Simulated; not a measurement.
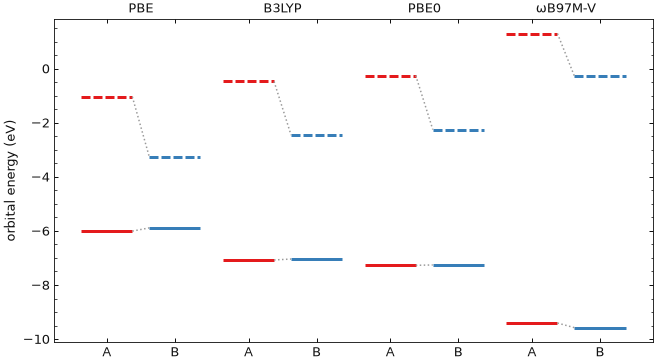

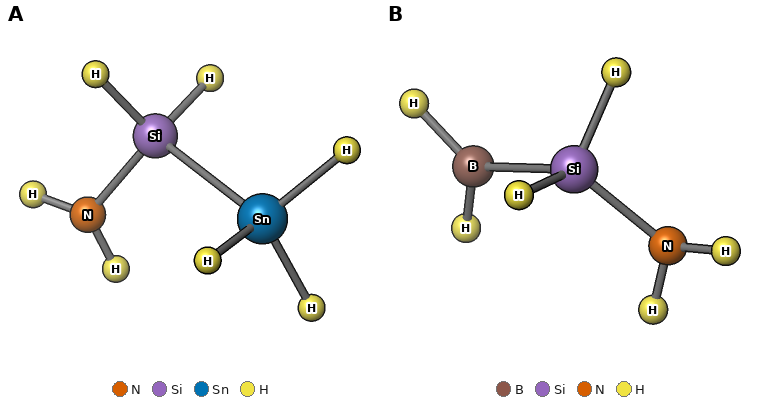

One change: A, SnSiNH₇ (SMILES N[SiH2][SnH3]), becomes B, BSiNH₆ (SMILES B[SiH2]N). SnH₃ on Si is replaced by BH₂. HOMO (solid) and LUMO (dashed) computed in def2-TZVPP at PBE0-D4/def2-TZVP geometries, both minima by their frequencies, gas phase. Empty levels above zero depend strongly on the basis.

What does the change do to HOMO and LUMO?

Answer. PBE: the HOMO rises by 0.12 eV, the LUMO falls by 2.23 eV, and the separation goes from 4.96 to 2.62 eV. B3LYP: the HOMO rises by 0.04 eV, the LUMO falls by 1.98 eV, and the separation goes from 6.60 to 4.58 eV. PBE0: the HOMO hardly moves, the LUMO falls by 1.99 eV, and the separation goes from 7.01 to 5.01 eV. ωB97M-V: the HOMO falls by 0.17 eV, the LUMO falls by 1.58 eV, and the separation goes from 10.70 to 9.29 eV.

Do the functionals agree on the effect?

Answer. Not on every direction; the HOMO shift lies between −0.17 and 0.12 eV and the LUMO shift between −2.23 and −1.58 eV, while the separations themselves differ by up to 6.7 eV between functionals.

Known limits of this run: core potentials past krypton; spin-orbit coupling is left out, and with Sn it can shift these values.
